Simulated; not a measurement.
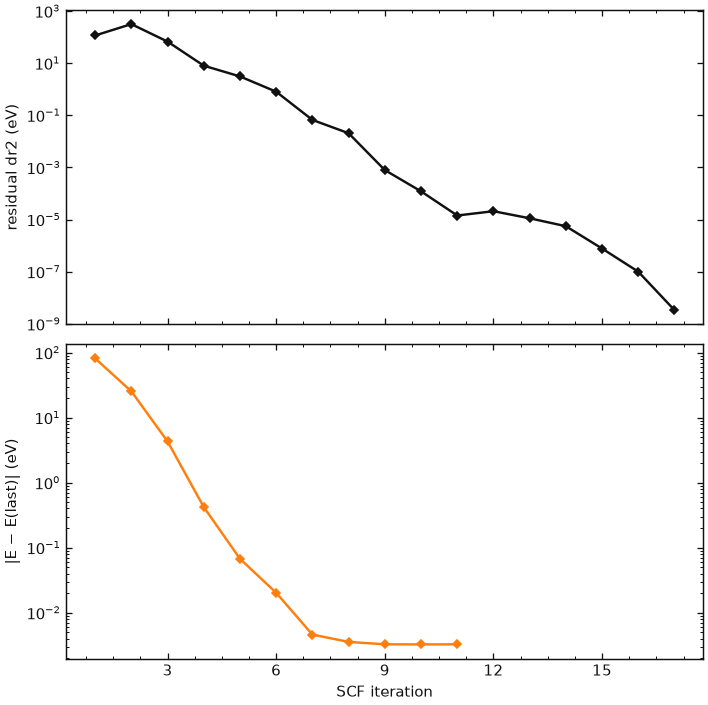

The plot shows the SCF iterations of a calculation: density residual dr2, distance of the Harris–Foulkes energy from its last value. Energy differences below 3 × 10⁻⁶ eV aren't drawn. The starting density is a sum of atomic densities corrected by a trained network.

VMoSe4 (6 atoms in the cell), run with an electronic-structure code.

```
crystal:
  lattice:
    - [3.3139433004, 0.0, 0.0]
    - [-1.6569716502, 2.8699590849, 0.0]
    - [0.0, 0.0, 14.2229691943]
  atoms:
    - { symbol: V, position: [0.0, 0.0, 0.0] }
    - { symbol: Mo, position: [0.0, 0.0, 0.5] }
    - { symbol: Se, position: [0.3333333333, 0.6666666667, 0.1113907225] }
    - { symbol: Se, position: [0.3333333333, 0.6666666667, 0.6198538966] }
    - { symbol: Se, position: [0.6666666667, 0.3333333333, 0.3801461034] }
    - { symbol: Se, position: [0.6666666667, 0.3333333333, 0.8886092775] }
basis:
  ecutwfc: "120 eV"
kpoints:
  mp_grid: { grid: [12, 12, 4] }
hamiltonian:
  xc: pbe
scf:
  occupations: { method: gaussian, width: 0.1 }
  max_iter: 80
output:
  forces: true
  eigenvalues: true
  stress: true
```

Run as:
```bash
dft run input.yaml --threads 1 --pin off --max-ram 2560MiB --backend cpu --events-out ev --progress --plain --runs-dir out
```

Did the calculation converge?

Answer. Converged, in 17 iterations. The residual comes down, with one marked jump up, by a factor of about 3, at step 2.

Is anything amiss with this input?

Answer. The input holds a fault (a cutoff far too low). The SCF closed all the same, which doesn't make the results meaningful for the real system.

Timing: the run behind this (6 atoms in its input) took 4.5 s of wall time on one thread of Intel Xeon 6975P-C (Granite Rapids), with a peak memory of 0.4 GiB. The host was shared, and the program was a development build.
